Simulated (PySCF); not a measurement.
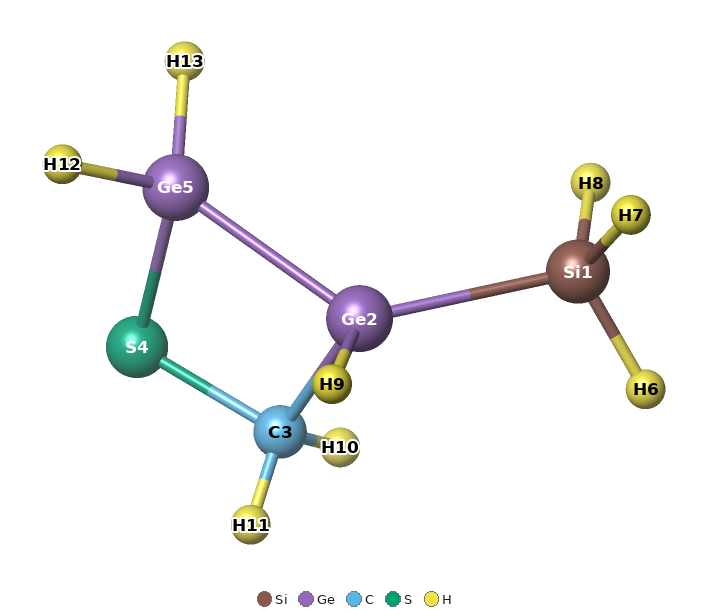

The geometry was computed by an optimisation with GFN2-xTB. No frequency run is at hand to confirm it as a minimum. Properties computed with B3LYP/pcJ-1 (pcSseg-1 on Ge) indirect spin-spin coupling, non-relativistic, gas phase (PySCF 2.14.0). Isotopes: 13C, 1H, 33S, 29Si.

Give the spin–spin coupling constants of these pairs, with the number of bonds between them: Si1/H7, Si1/H6, Si1/H8, Si1/H9, Si1/C3, Si1/H11, Si1/S4, Si1/H12, Si1/H13.

| pair | bonds apart | J (Hz) |
| --- | --- | --- |
| Si1, H7 | 1 | −216.6 |
| Si1, H6 | 1 | −218.5 |
| Si1, H8 | 1 | −220.0 |
| Si1, H9 | 2 | −13.1 |
| Si1, C3 | 2 | −1.7 |
| Si1, H11 | 3 | −2.1 |
| Si1, S4 | 3 | 0.9 |
| Si1, H12 | 3 | −5.0 |
| Si1, H13 | 3 | 1.2 |

The geometry is semi-empirical. Around Ge, Si such bond lengths and angles can be off by a tenth of an ångström or more and by several degrees, and values that hang on the shape move with them.

Run time: the PySCF run behind this (13 atoms in its input) took 88 s on one thread of Arm Neoverse V2, with a peak memory of 1.1 GiB. The host was shared with other jobs.
